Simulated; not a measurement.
**The perfect zigzag MoS2 nanoribbon (N = 3, bare edges)**

Wanted: the relaxed geometry and the bands of the zigzag MoS2 nanoribbon (N = 3, bare edges).

Calculated with an electronic-structure code; DFT PBE, plane waves, PAW; relaxation of a wire's period, in the first sound run; inputs show where later runs differ.

## (1) The structure

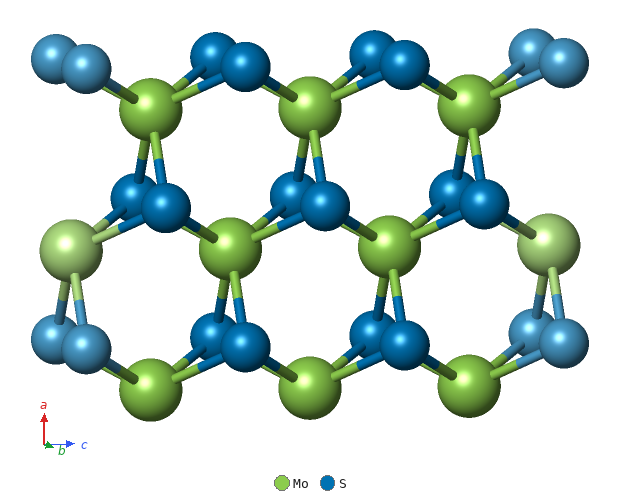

The starting structure, seen from the side, with the c axis across the page (molybdenum green, sulfur blue). 1×1×2 cells are drawn. Some periodic images of atoms are drawn too.

The cell holds 9 atoms: 3 Mo and 6 S. Cell: a = 13.426 Å, b = 10.120 Å, c = 3.180 Å, α = 90.0°, β = 90.0°, γ = 90.0°. Vacuum lies along a and b. The structure's axis is c.

Structure file:

```cif
data_structure
_symmetry_space_group_name_H-M 'P 1'
_symmetry_Int_Tables_number 1
_cell_length_a 13.4260
_cell_length_b 10.1200
_cell_length_c 3.1800
_cell_angle_alpha 90.000
_cell_angle_beta 90.000
_cell_angle_gamma 90.000
_cell_volume 432.07
loop_
_atom_site_label
_atom_site_type_symbol
_atom_site_fract_x
_atom_site_fract_y
_atom_site_fract_z
_atom_site_occupancy
Mo1 Mo 0.26069 0.50000 0.00000 1
S2 S 0.53418 0.65415 0.00000 1
S3 S 0.53418 0.34585 0.00000 1
Mo4 Mo 0.67093 0.50000 0.00000 1
S5 S 0.32906 0.65415 0.50000 1
S6 S 0.32906 0.34585 0.50000 1
Mo7 Mo 0.46581 0.50000 0.50000 1
S8 S 0.73930 0.65415 0.50000 1
S9 S 0.73930 0.34585 0.50000 1
```

## (2) The relaxed wire

Band widths follow the bond lengths, so the wire is relaxed first. The atoms and the third cell vector are free; the box across stays fixed as vacuum. Moments are seeded so that a magnetic state can form if it lies lower. A Fermi-Dirac smearing is set since the result may be a metal. The pressure printed is a third of the stress's trace over the whole box, vacuum included; only the stress along the axis is relaxed.

The input, input.yaml:

```yaml
crystal:
  lattice:
    - [13.426, 0.0, 0.0]
    - [0.0, 10.12, 0.0]
    - [0.0, 0.0, 3.18]
  atoms:
    - { symbol: Mo, position: [0.260688217, 0.5, 0.0], spin: 0.6 }
    - { symbol: S, position: [0.534183503, 0.654150198, 0.0] }
    - { symbol: S, position: [0.534183503, 0.345849802, 0.0] }
    - { symbol: Mo, position: [0.670931146, 0.5, 0.0], spin: 0.6 }
    - { symbol: S, position: [0.329062038, 0.654150198, 0.5] }
    - { symbol: S, position: [0.329062038, 0.345849802, 0.5] }
    - { symbol: Mo, position: [0.465809682, 0.5, 0.5] }
    - { symbol: S, position: [0.739304968, 0.654150198, 0.5] }
    - { symbol: S, position: [0.739304968, 0.345849802, 0.5] }
magnetization:
  spin_polarized: true
kpoints:
  mp_grid: { grid: [1, 1, 26] }
scf:
  occupations: { method: fermi_dirac, width: 0.05 }
hamiltonian:
  xc: pbe
relax:
  cell: { fix: [a, b, alpha, beta, gamma] }
  max_steps: 60
```

On the command line:

```console
$ dft run input.yaml --threads 4 --pin off --max-ram 16384MiB --backend cpu --events-out ev --progress --plain --runs-dir out
```

Numbers of over 12 decimals in the logs are rounded to 6 here.

Log:

```text
Engine: dft, x86_64-unknown-linux-gnu
Pseudopotentials: kind: paw
Pseudopotential: Mo, paw, valence charge 14, recommended cutoff 420 eV (normal), Mo.paw
Pseudopotential: S, paw, valence charge 6, recommended cutoff 420 eV (normal), S.paw
Functional definition: PBE
  parameter kappa = 0.804
  parameter beta = 0.066725
  exchange = pbe_x(kappa = kappa, mu = beta*pi^2/3)
  correlation = pbe_c(beta = beta)
Crystal: 9 atoms, lattice volume = 432.070 Å³
Basis set: ecut = 420 eV, 8467 PW (Γ), exchange–correlation on 180×144×48 points (8 copies of the dense FFT grid, shifted against one another)
Bands: 49, of which v1, the nominal top of the filled ones, is band 39 counted from 1 (38 counted from 0)
Symmetry: 4 space group operations
Space group: Pmm2 (ITA 25), of the structure as read, at distance tolerance 7.6e-5 Å
Magnetic group: BNS 25.57 (UNI 155), of the structure as read, at distance tolerance 7.6e-5 Å
k-points: 14 of 26
Non-local potential: Mo, projectors of the file, l = 0: 3, l = 1: 2, l = 2: 2, l = 3: 1
Non-local potential: S, projectors of the file, l = 0: 2, l = 1: 2, l = 2: 2
PAW form: soft (Blöchl's): semilocal exchange-correlation on the pseudo side does not see the compensation charge
PAW one-centre angular grid: Mo, 590 points (default); XC on 64 Gauss nodes
PAW one-centre angular grid: S, 110 points (default); XC on 64 Gauss nodes
Initial density: superposition of atomic densities (neutral atoms: chi_scale 0, normalization atom)
Starting moments: Σ|m| = 1.2 μB on 2 of 9 sites
Initial wavefunctions: pseudopotential atomic-orbital guess
Functional: x = pbe(κ = 0.804, μ = 0.219515), c = pbe(β = 0.066725)
SCF iter   1: F=—  HF=-20288.792640 eV  |F-HF|=—  |Δ(HF+E_count)|=         —  Δρ=2.81e-2 (↑2.81e-2 ↓2.61e-2)  dr2=2.61e1  dr2_m=3.55e-2  M=0.552 μB ∫|m|=0.969 μB  β_m=0.30  ethr=3.10e-3  ⟨swp⟩=9.6  Hψ=6575  notcnv=0
Mixer restart at iter 1: flushing history
preconditioner: auto → LDOS  [metal: Δε(μ)=0.035 eV  Ē_g=7.865 eV  σ=0.050 eV  W_gap=0.17  n_scr=52 (ndim 8)  ℏωp=13.1 eV  f_vac=0.520  D(μ)=2.09/eV (n_scr^D=8)]
spin=Collinear: LDOS preconditioning applied to the charge; magnetization (m = ρ↑ − ρ↓) channel mixes plain (no charge-response kernel on spin).
SCF iter   2: F=—  HF=-20284.612329 eV  |F-HF|=—  |Δ(HF+E_count)|=    4.18e0  Δρ=1.20e-2 (↑1.20e-2 ↓1.08e-2)  dr2=4.01e0  dr2_m=2.73e-2  M=0.328 μB ∫|m|=0.874 μB  β_m=0.34  ethr=3.10e-3  ⟨swp⟩=3.0  Hψ=3135  notcnv=0  defer=42
SCF iter   3: F=—  HF=-20284.062833 eV  |F-HF|=—  |Δ(HF+E_count)|=   5.49e-1  Δρ=7.23e-3 (↑7.23e-3 ↓6.58e-3)  dr2=1.01e0  dr2_m=1.57e-2  M=0.264 μB ∫|m|=0.824 μB  β_m=0.50  ethr=3.10e-3  ⟨swp⟩=2.5  Hψ=2179  notcnv=0  defer=46
SCF iter   4: F=—  HF=-20283.957188 eV  |F-HF|=—  |Δ(HF+E_count)|=   1.06e-1  Δρ=2.65e-3 (↑2.65e-3 ↓2.26e-3)  dr2=8.86e-2  dr2_m=5.26e-3  M=0.184 μB ∫|m|=0.733 μB  β_m=0.57  ethr=1.30e-3  ⟨swp⟩=2.8  Hψ=2036  notcnv=0  defer=40
SCF iter   5: F=—  HF=-20283.985252 eV  |F-HF|=—  |Δ(HF+E_count)|=         —  Δρ=1.59e-3 (↑1.26e-3 ↓1.59e-3)  dr2=1.63e-2  dr2_m=5.69e-3  M=0.070 μB ∫|m|=0.531 μB  β_m=0.57  ethr=1.14e-4  ⟨swp⟩=2.9  Hψ=2505  notcnv=0  defer=51
SCF iter   6: F=—  HF=-20283.988379 eV  |F-HF|=—  |Δ(HF+E_count)|=   3.13e-3  Δρ=9.29e-4 (↑9.29e-4 ↓7.82e-4)  dr2=6.42e-3  dr2_m=2.26e-3  M=0.024 μB ∫|m|=0.501 μB  β_m=0.64  ethr=2.09e-5  ⟨swp⟩=2.1  Hψ=2208  notcnv=0  defer=53
SCF iter   7: F=—  HF=-20283.990064 eV  |F-HF|=—  |Δ(HF+E_count)|=   1.69e-3  Δρ=7.29e-4 (↑5.52e-4 ↓7.29e-4)  dr2=5.45e-3  dr2_m=1.14e-3  M=-0.018 μB ∫|m|=0.486 μB  β_m=0.62  ethr=8.24e-6  ⟨swp⟩=2.0  Hψ=2329  notcnv=0  defer=56
SCF iter   8: F=—  HF=-20283.992439 eV  |F-HF|=—  |Δ(HF+E_count)|=         —  Δρ=5.32e-4 (↑5.32e-4 ↓5.16e-4)  dr2=2.50e-4  dr2_m=1.05e-3  M=-0.109 μB ∫|m|=0.510 μB  β_m=0.62  ethr=6.98e-6  ⟨swp⟩=2.0  Hψ=2022  notcnv=0  defer=55
SCF iter   9: F=—  HF=-20283.992849 eV  |F-HF|=—  |Δ(HF+E_count)|=   4.10e-4  Δρ=3.62e-4 (↑3.62e-4 ↓3.46e-4)  dr2=1.89e-4  dr2_m=4.78e-4  M=-0.142 μB ∫|m|=0.515 μB  β_m=0.58  ethr=3.20e-7  ⟨swp⟩=3.0  Hψ=2489  notcnv=0  defer=56
SCF iter  10: F=—  HF=-20283.993206 eV  |F-HF|=—  |Δ(HF+E_count)|=   3.57e-4  Δρ=1.45e-4 (↑1.45e-4 ↓1.37e-4)  dr2=8.79e-5  dr2_m=7.04e-5  M=-0.177 μB ∫|m|=0.517 μB  β_m=0.74  ethr=2.43e-7  ⟨swp⟩=3.1  Hψ=2761  notcnv=0  defer=58
SCF iter  11: F=—  HF=-20283.993327 eV  |F-HF|=—  |Δ(HF+E_count)|=   1.21e-4  Δρ=1.07e-4 (↑1.07e-4 ↓9.95e-5)  dr2=2.77e-5  dr2_m=3.93e-5  M=-0.198 μB ∫|m|=0.503 μB  β_m=0.87  ethr=1.13e-7  ⟨swp⟩=3.0  Hψ=2758  notcnv=0  defer=60
SCF iter  12: F=—  HF=-20283.993397 eV  |F-HF|=—  |Δ(HF+E_count)|=   7.09e-5  Δρ=9.12e-5 (↑9.12e-5 ↓7.88e-5)  dr2=6.66e-5  dr2_m=2.37e-5  M=-0.205 μB ∫|m|=0.485 μB  β_m=0.94  ethr=3.56e-8  ⟨swp⟩=2.6  Hψ=2556  notcnv=0  defer=59
SCF iter  13: F=—  HF=-20283.993471 eV  |F-HF|=—  |Δ(HF+E_count)|=   7.37e-5  Δρ=7.61e-5 (↑7.61e-5 ↓5.90e-5)  dr2=6.83e-5  dr2_m=1.52e-5  M=-0.219 μB ∫|m|=0.464 μB  β_m=0.97  ethr=3.56e-8  ⟨swp⟩=2.9  Hψ=2510  notcnv=0  defer=60
SCF iter  14: F=—  HF=-20283.993541 eV  |F-HF|=—  |Δ(HF+E_count)|=   6.97e-5  Δρ=5.71e-5 (↑5.71e-5 ↓5.00e-5)  dr2=3.00e-5  dr2_m=9.14e-6  M=-0.238 μB ∫|m|=0.442 μB  β_m=0.60  ethr=3.56e-8  ⟨swp⟩=3.0  Hψ=2570  notcnv=0  defer=60
SCF iter  15: F=—  HF=-20283.993589 eV  |F-HF|=—  |Δ(HF+E_count)|=   4.85e-5  Δρ=3.41e-5 (↑2.45e-5 ↓3.41e-5)  dr2=8.10e-6  dr2_m=2.50e-6  M=-0.256 μB ∫|m|=0.416 μB  β_m=0.85  ethr=3.56e-8  ⟨swp⟩=3.0  Hψ=2616  notcnv=0  defer=61
SCF iter  16: F=—  HF=-20283.993614 eV  |F-HF|=—  |Δ(HF+E_count)|=   2.42e-5  Δρ=2.65e-5 (↑2.65e-5 ↓2.50e-5)  dr2=1.39e-5  dr2_m=1.54e-6  M=-0.272 μB ∫|m|=0.394 μB  β_m=0.85  ethr=1.04e-8  ⟨swp⟩=3.0  Hψ=2892  notcnv=0  defer=61
SCF iter  17: F=—  HF=-20283.993614 eV  |F-HF|=—  |Δ(HF+E_count)|=   7.77e-7  Δρ=1.86e-5 (↑1.14e-5 ↓1.86e-5)  dr2=5.92e-6  dr2_m=3.72e-7  M=-0.273 μB ∫|m|=0.393 μB  β_m=0.93  ethr=1.04e-8  ⟨swp⟩=2.0  Hψ=2077  notcnv=0  defer=61
SCF iter  18: F=—  HF=-20283.993617 eV  |F-HF|=—  |Δ(HF+E_count)|=   3.10e-6  Δρ=9.22e-6 (↑9.22e-6 ↓7.42e-6)  dr2=1.17e-6  dr2_m=9.96e-8  M=-0.279 μB ∫|m|=0.387 μB  β_m=0.87  ethr=7.59e-9  ⟨swp⟩=2.7  Hψ=2508  notcnv=0  defer=61
SCF iter  19: F=—  HF=-20283.993618 eV  |F-HF|=—  |Δ(HF+E_count)|=   2.06e-7  Δρ=3.20e-6 (↑3.03e-6 ↓3.20e-6)  dr2=3.51e-7  dr2_m=1.48e-8  M=-0.281 μB ∫|m|=0.386 μB  β_m=0.79  ethr=1.50e-9  ⟨swp⟩=2.5  Hψ=2445  notcnv=0  defer=61
[...]
SCF 3 converged in 9 iterations: F = -20284.171350 eV  dr2 = 1.23e-7
relax step   3: F+E_penalty+E_count = -20284.17135010 eV  Δ(F+E_penalty+E_count) = -4.987e-2 eV  max|allowed force component| = 2.808e-1 eV/Å  Δτ_max = 0.0576 Å  P = +0.031 GPa  Ω = 423.856 Å³  energy of the carried Pulay correction = +3.257e-4 eV  fix = [a, b, alpha, beta, gamma]  reactions: a +0.160, b +0.096 GPa  (9 SCF iters, dr2 threshold 9.00e-7 eV, accepted)
[...]
relax step   4: F+E_penalty+E_count = -20284.17924332 eV  Δ(F+E_penalty+E_count) = -7.893e-3 eV  max|allowed force component| = 9.000e-2 eV/Å  Δτ_max = 0.0355 Å  P = -0.117 GPa  Ω = 423.020 Å³  energy of the carried Pulay correction = +3.592e-4 eV  fix = [a, b, alpha, beta, gamma]  reactions: a -0.054, b -0.110 GPa  (9 SCF iters, dr2 threshold 9.00e-7 eV, accepted)
[...]
relax step   5: F+E_penalty+E_count = -20284.17969503 eV  Δ(F+E_penalty+E_count) = -4.517e-4 eV  max|allowed force component| = 2.797e-1 eV/Å  Δτ_max = 0.0590 Å  P = -0.186 GPa  Ω = 421.644 Å³  energy of the carried Pulay correction = +4.145e-4 eV  fix = [a, b, alpha, beta, gamma]  reactions: a -0.274, b -0.188 GPa  (10 SCF iters, dr2 threshold 5.06e-7 eV, accepted)
[...]
relax step   6: F+E_penalty+E_count = -20284.18450377 eV  Δ(F+E_penalty+E_count) = -4.809e-3 eV  max|allowed force component| = 3.670e-2 eV/Å  Δτ_max = 0.0226 Å  P = -0.046 GPa  Ω = 421.882 Å³  energy of the carried Pulay correction = +4.049e-4 eV  fix = [a, b, alpha, beta, gamma]  reactions: a -0.126, b +0.001 GPa  (9 SCF iters, dr2 threshold 9.00e-7 eV, accepted)
[...]
relax step   7: F+E_penalty+E_count = -20284.18465703 eV  Δ(F+E_penalty+E_count) = -1.533e-4 eV  max|allowed force component| = 8.230e-3 eV/Å  Δτ_max = 0.0045 Å  P = -0.009 GPa  Ω = 421.995 Å³  energy of the carried Pulay correction = +4.004e-4 eV  fix = [a, b, alpha, beta, gamma]  reactions: a -0.068, b +0.044 GPa  (8 SCF iters, dr2 threshold 8.42e-8 eV, accepted)
Initial wavefunctions: pseudopotential atomic-orbital guess (no wavefunctions were taken with the density)
iter 1 solved again at ethr=8.74e-8 eV; its pass at ethr=3.10e-3 eV (dr2=6.82e-5 eV) is discarded
SCF iter   1: F=—  HF=-20284.184153 eV  |F-HF|=—  |Δ(HF+E_count)|=         —  Δρ=1.10e-5 (↑1.10e-5 ↓1.10e-5)  dr2=3.07e-7  dr2_m=1.30e-9  M=-1.062 μB ∫|m|=1.234 μB  β_m=0.65  ethr=8.74e-8  ⟨swp⟩=4.0  Hψ=11009  notcnv=0
preconditioner: auto → LDOS  [metal: Δε(μ)=0.031 eV  Ē_g=7.168 eV  σ=0.050 eV  W_gap=0.15  n_scr=30 (ndim 8)  ℏωp=13.3 eV  f_vac=0.537  D(μ)=4.21/eV (n_scr^D=20)]
spin=Collinear: LDOS preconditioning applied to the charge; magnetization (m = ρ↑ − ρ↓) channel mixes plain (no charge-response kernel on spin).
SCF iter   2: F=—  HF=-20284.184274 eV  |F-HF|=—  |Δ(HF+E_count)|=   1.21e-4  Δρ=3.69e-6 (↑3.64e-6 ↓3.69e-6)  dr2=3.53e-8  dr2_m=4.50e-10  M=-1.062 μB ∫|m|=1.234 μB  β_m=0.58  ethr=3.94e-10  ⟨swp⟩=2.0  Hψ=2446  notcnv=0
SCF iter   3: F=—  HF=-20284.184275 eV  |F-HF|=—  |Δ(HF+E_count)|=   3.44e-8  Δρ=9.20e-7 (↑8.89e-7 ↓9.20e-7)  dr2=3.64e-9  dr2_m=9.08e-11  M=-1.062 μB ∫|m|=1.234 μB  β_m=0.58  ethr=4.53e-11  ⟨swp⟩=2.8  Hψ=2789  notcnv=0
SCF iter   4: F=—  HF=-20284.184275 eV  |F-HF|=—  |Δ(HF+E_count)|=   3.13e-9  Δρ=2.70e-7 (↑2.36e-7 ↓2.70e-7)  dr2=3.69e-10  dr2_m=4.02e-11  M=-1.062 μB ∫|m|=1.234 μB  β_m=0.62  ethr=4.67e-12  ⟨swp⟩=2.1  Hψ=2452  notcnv=0
SCF iter   5: F=—  HF=-20284.184275 eV  |F-HF|=—  |Δ(HF+E_count)|=  3.42e-10  Δρ=1.13e-7 (↑8.55e-8 ↓1.13e-7)  dr2=8.17e-11  dr2_m=1.85e-11  M=-1.062 μB ∫|m|=1.234 μB  β_m=0.62  ethr=1.00e-12  ⟨swp⟩=2.0  Hψ=1965  notcnv=0
SCF iter   6: F=-20284.184275 eV  HF=-20284.184275 eV  |F-HF|=1.82e-11  |Δ(HF+E_count)|=  4.00e-11  Δρ=5.05e-8 (↑3.07e-8 ↓5.05e-8)  dr2=3.14e-11  dr2_m=4.42e-12  M=-1.062 μB ∫|m|=1.234 μB  ethr=1.00e-12  ⟨swp⟩=3.0  Hψ=4712  notcnv=0
SCF 8 converged in 6 iterations: F = -20284.184275 eV  dr2 = 3.14e-11
relax step   8: F+E_penalty+E_count = -20284.18427451 eV  Δ(F+E_penalty+E_count) = +3.825e-4 eV  max|allowed force component| = 8.300e-3 eV/Å  Δτ_max = 0.0000 Å  P = -0.009 GPa  Ω = 421.995 Å³  fix = [a, b, alpha, beta, gamma]  reactions: a -0.067, b +0.044 GPa  stress off target by 4.02e-3 GPa on what of the cell is left free  SCF on the basis re-selected at this cell (its energy is not comparable with the rows above)  (6 SCF iters)
basis re-selected at this cell: Δ(F+E_penalty+E_count) = +3.825e-4 eV, ΔP = +0.000 GPa vs the last step (what re-selecting the basis moved, of the pressure what is left beyond the Pulay correction that the steps carried, after the strain that the cell walked since its last selection, with what the two solves' SCF thresholds leave and, on support functions, any second-order correction that the steps lacked; it is no m [...]
SCF converged after 6 iterations
Magnetization: -1.0618 μB (38.4691 up, 39.5309 down)
Absolute magnetization: 1.2341 μB (∫|ρ↑−ρ↓|, with the PAW one-centre terms)
Spin contamination: 0.0201 ħ² per cell (⟨S²⟩ above its minimum at these occupations)
Per-site moments (μB) at R_I (Å): [(-0.354489, 0.973354), (-0.00597701, 0.989462), (-0.00597701, 0.989462), (0.028774, 0.981794), (-0.000346438, 0.973354), (-0.000346438, 0.973354), (-0.070342, 0.989462), (-0.097647, 0.981794), (-0.097647, 0.981794)]
Free energy (F): -20284.184275 eV
Harris-Foulkes:  -20284.184275 eV  (|F-HF|=1.82e-11)
Internal energy: -20284.146657 eV  (E = F + TS)
E sigma→0 (E₀):  -20284.165466 eV
Entropy (-TS):   -0.037617 eV (-4.180 meV/atom)
Fermi energy:    0.810853 eV
--- Per-component energies (eV) ---
  E_band       = -1222.197331
  E_kinetic    = 1961.412211
  E_local      = -20351.035368  (includes V_loc(G=0)·N_el)
  E_nonlocal   = 599.692437
  E_hartree    = 9117.945348
  E_xc         = -1130.131319
  E_vxc        = -1207.437634  (∫ρ·V_xc dr)
  E_paw        = -13205.070605  (= ΣΔE_a)
  E_vpaw       = -460.719844  (= ΣTr[D̂ρ^β])
  E_aug_tail   = 0.000122  (compensation charges beyond the density's cutoff)
  E_ewald      = 2723.040517
  E_smearing   = -0.037617  (= −TS)
  E_closure    = 0.000000  (closes the sum)
  Σ components = -20284.184275   (vs F -20284.184275, Δ=0.00e0)
--- Forces (eV/Å), atoms counted from 1 ---
  atom   1  Mo    -0.00428369     0.00000000    -0.00000000
  atom   2  S     -0.00006734    -0.00223511    -0.00000000
  atom   3  S     -0.00006734     0.00223511    -0.00000000
  atom   4  Mo     0.00079534    -0.00000000     0.00000000
  atom   5  S      0.00230977     0.00829983     0.00000000
  atom   6  S      0.00230977    -0.00829983     0.00000000
  atom   7  Mo     0.00022923    -0.00000000     0.00000000
  atom   8  S     -0.00061282    -0.00211526    -0.00000000
  atom   9  S     -0.00061282     0.00211526    -0.00000000
  max |Σ_I F_I| component: 1.04e-7 eV/Å
--- Stress (GPa, compression-positive) ---
       -0.067102       0.000000      -0.000000
        0.000000       0.044459       0.000000
       -0.000000       0.000000      -0.004023
  P = ⅓ Tr σ = -0.0089 GPa (-0.089 kbar)
--- Relaxed structure (7 steps of the walk, 7 accepted, 1 SCFs on fresh bases) ---
  F+E_penalty+E_count = -20284.18427451 eV   max|allowed force component| = 8.300e-3 eV/Å   (the final SCF, on the basis selected at the relaxed cell)
  cell:  # Å, volume = 421.9954 Å³
    - [13.426, 0, 0]
    - [0, 10.12, 0]
    - [0, 0, 3.105851]
  atoms:
    - { symbol: Mo, position: [0.264941, 0.5, -9.966930517708489e-19] }
    - { symbol: S, position: [0.533776, 0.654227, 0] }
    - { symbol: S, position: [0.533776, 0.345773, 0] }
    - { symbol: Mo, position: [0.672153, 0.5, -2.863979049317807e-19] }
    - { symbol: S, position: [0.323095, 0.657693, 0.500000] }
    - { symbol: S, position: [0.323095, 0.342307, 0.500000] }
    - { symbol: Mo, position: [0.462876, 0.5, 0.500000] }
    - { symbol: S, position: [0.744409, 0.650257, 0.500000] }
    - { symbol: S, position: [0.744409, 0.349743, 0.500000] }
```

Elapsed: 1.9 min, on 4 threads of Intel Xeon Platinum 8375C at 2.90GHz (Ice Lake), shared host; peak memory 1.2 GiB.

The steps of the relaxation:

```
step  energy less that of the first step (eV)  largest force component (eV/Å)  pressure (GPa)  volume (Å³)
   1                                   0.0000                          1.5257           -1.09       432.07
   2                                  -0.1279                          1.0529            0.49       419.35
   3                                  -0.1777                          0.2808            0.03       423.86
   4                                  -0.1856                          0.0900           -0.12       423.02
   5                                  -0.1861                          0.2797           -0.19       421.64
   6                                  -0.1909                          0.0367           -0.05       421.88
   7                                  -0.1910                          0.0082           -0.01       422.00
  8*                                  -0.1907                          0.0083           -0.01       422.00
```

Relaxation steps marked * repeat the geometry before them on a plane-wave basis chosen anew for their cell, so energy and pressure can jump there.

The run keeps the 4 symmetry operations that it works with, so distortions that break them were not tested.

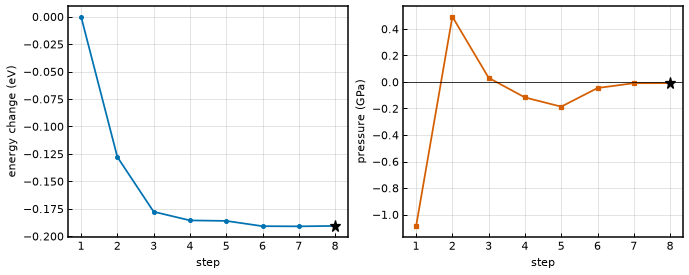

Energy and pressure along the relaxation. Stars mark steps on a basis chosen anew.

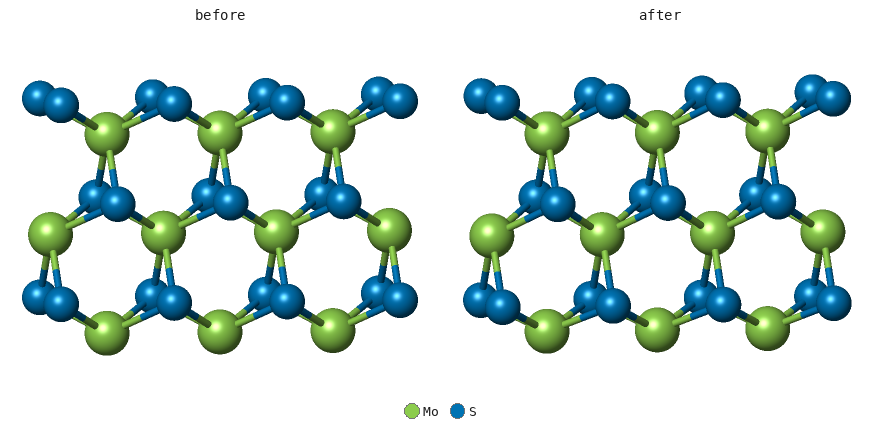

Before and after, at one scale.

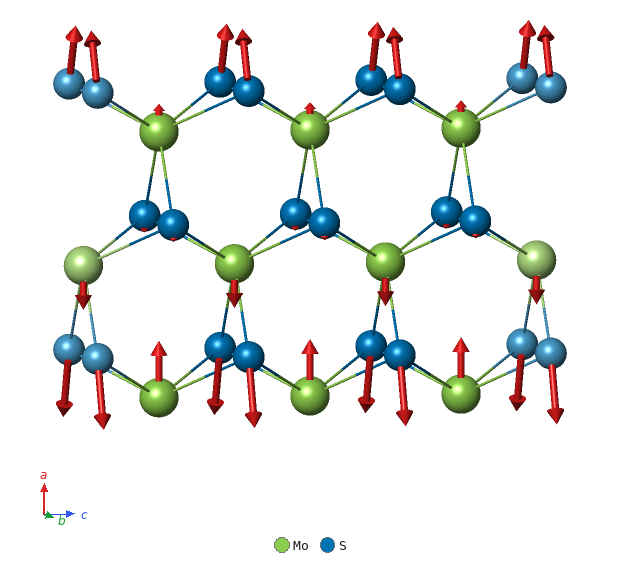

Displacements in the relaxation, exaggerated, measured against the changing cell; the longest in the cell stands for 0.09 Å. 1×1×2 cells are drawn. Some periodic images of atoms are drawn too.

```
cell as run  before  after  change
      c (Å)   3.180  3.106  -2.3 %
```

The atoms that moved most (Å, along periodic axes as changes of fractional coordinates times the final cell, across vacuum about the mean position):

```
atom      dx      dy     dz  length
  S5  -0.080   0.036  0.000   0.088
  S6  -0.080  -0.036  0.000   0.088
  S9   0.069   0.039  0.000   0.079
  S8   0.069  -0.039  0.000   0.079
 Mo1   0.057   0.000  0.000   0.057
 Mo7  -0.039   0.000  0.000   0.039
 Mo4   0.016   0.000  0.000   0.016
  S2  -0.005   0.001  0.000   0.006
```

This step gave:

| Item | Value |
| --- | --- |
| energy at zero smearing | -20284.1655 eV |
| total moment | -1.062 μB |
| absolute moment | 1.234 μB |
| cell length along the wire | 3.106 Å |

(Continued in part 2 of 4.)

[Logs are printed without paths, hosts, clocks, repeated set-up lines and the standing remarks that a program may print on its own settings, such as how far it seeks lower states.]

[Hosts, paths, dates, database ids (printed as entryN), source tags and the programs' standing remarks are cut or masked in the printed files.]
